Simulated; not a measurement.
Fr⁺ (Z = 87, 86 electrons); electrons: [Rn]. Computed with the in-house radial solver: scalar-relativistic Kohn-Sham, Slater X-alpha with alpha = 0.925, spin-polarised, spherical densities, finite nucleus.

Wanted: the electron density ρ(r) on a logarithmic scale.

The density falls from 1.8×10⁶ electrons/bohr³ at the inner end (r = 0.00058 bohr) to 0.001 at r = 4.07 bohr, a common measure of the size of an atom or ion. The highest occupied orbital, 6p (⟨r⟩ = 2.15 bohr, −19.6 eV), is also the most diffuse and sets the fall-off far out: over the last part drawn ln ρ falls by 2.5 per bohr, against 2√(−2ε) = 2.4 for the pure exponential. The steps in the slope mark the shells; the radial density has its minima at 0.019, 0.081 and 0.23 bohr.

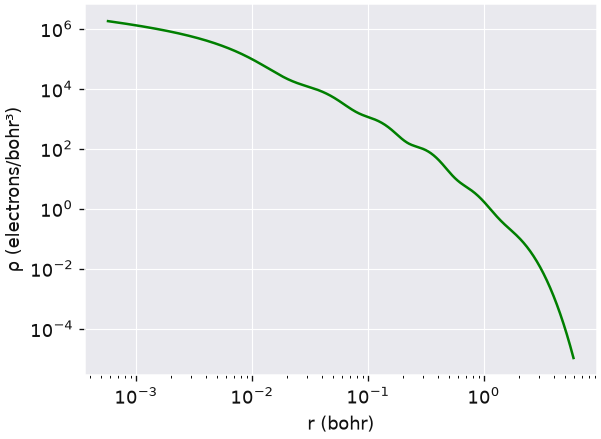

The run behind this took 0.58 s (wall time) on one thread (processor not recorded).
